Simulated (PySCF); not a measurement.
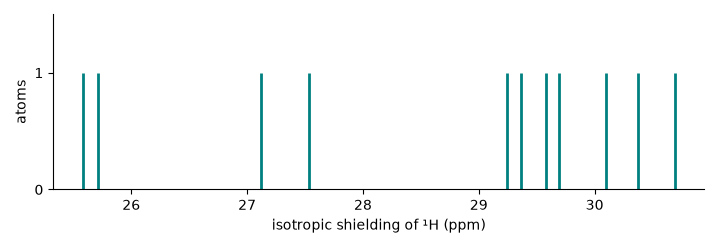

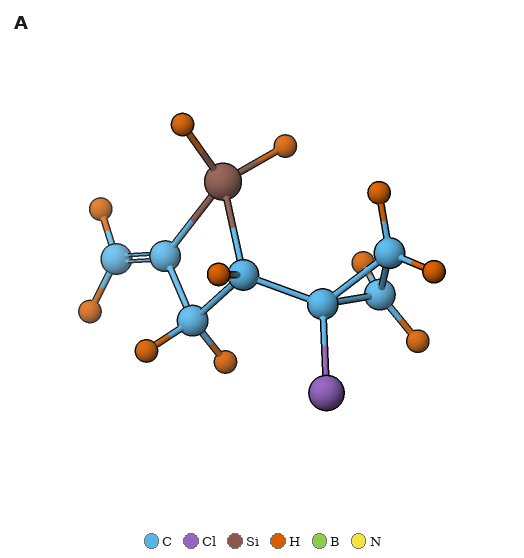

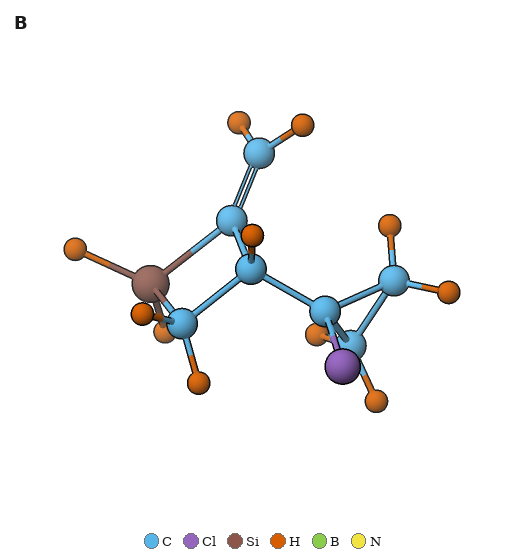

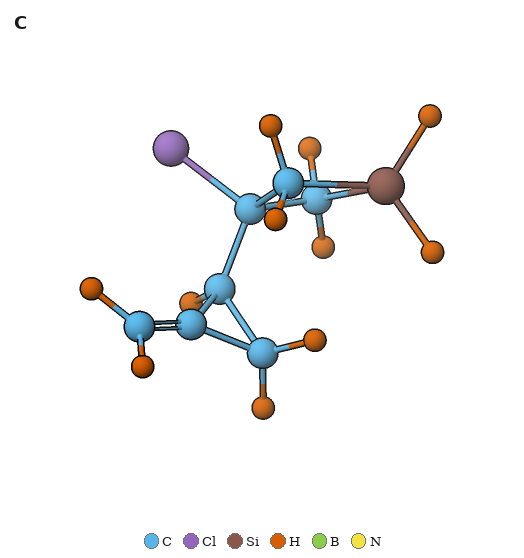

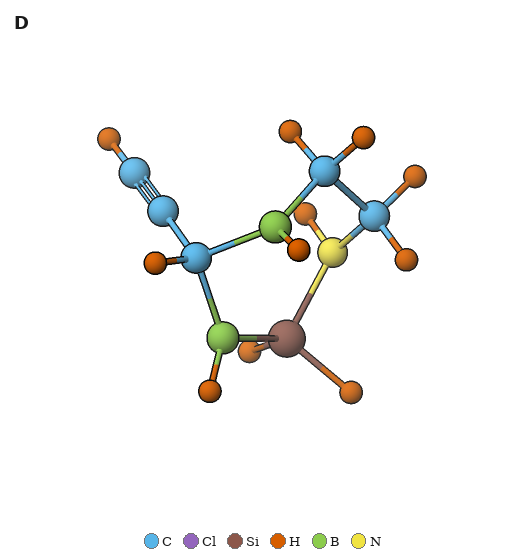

The sticks are computed shieldings of one of the molecules, for one fixed geometry (GFN2-xTB) with near-equal lines merged to their mean. Low shielding means a high chemical shift. Method: GIAO PBE0/pcSseg-1 NMR shielding, non-relativistic, gas phase (PySCF 2.14.0).

### Match the spectrum to a structure.

C, `C=C1C[C@@H]1C1(Cl)C[SiH2]C1`. Its 11 H atoms give lines at 25.58, 25.72, 27.12, 27.53, 29.24, 29.36, 29.58, 29.69, 30.10, 30.38, 30.69 ppm.

The geometry is semi-empirical. Around B, Si such bond lengths and angles can be off by a tenth of an ångström or more and by several degrees, and values that hang on the shape move with them.

Cost: 4 timed runs behind this (PBE0/pcSseg-1 NMR shielding; inputs of 20 atoms) needed 88 s to 1.8 min of wall time each, on one thread of Arm Neoverse N1. The hosts were shared, so the times are rough.
